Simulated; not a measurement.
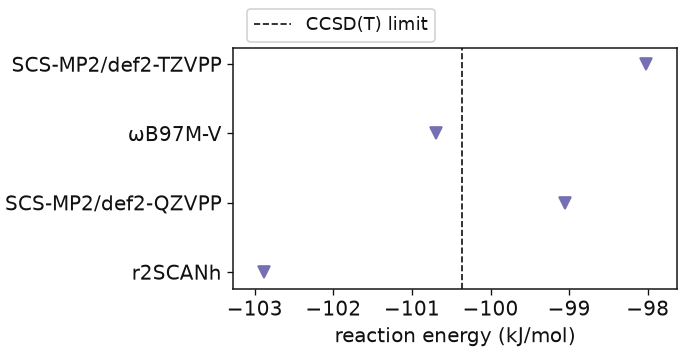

Electronic reaction energy of CH₄ClFOSi (C[Si](O)(F)Cl) + MgNH₃S ([NH2][Mg][SH]) → CH₆FNOSi (C[Si](N)(O)F) + MgHSCl ([SH][Mg][Cl]) (SMILES in brackets) at several levels (functionals in def2-TZVPP unless a basis is named), isolated molecules at PBE0-D4 triple-zeta geometries, minima by their frequencies, no zero-point or thermal terms. The line is frozen-core CCSD(T) at the basis limit (MP2 extrapolated from triple and quadruple zeta, plus CCSD(T) less MP2 in a smaller set). No dispersion term is added to r2SCANh. The distance of SCS-MP2/def2-TZVPP and SCS-MP2/def2-QZVPP to the limit includes basis error.

### What do zero-point energy and temperature add?

Zero-point change 4.1 kJ/mol; at 298.15 K and 1 bar the CCSD(T) limit plus thermal terms gives an enthalpy of reaction of −97.4 and a free energy of −94.7 kJ/mol (harmonic PBE0-D4 modes, ideal gas).

### Give the values.

```
             level  kJ/mol  less CCSD(T) limit
SCS-MP2/def2-TZVPP   −98.0                 2.3
           ωB97M-V  −100.7                −0.3
SCS-MP2/def2-QZVPP   −99.0                 1.3
           r2SCANh  −102.9                −2.5
     CCSD(T) limit  −100.4                 0.0
```

Note: outer-core shells are correlated without core-valence functions, which makes the correlated values less sure.
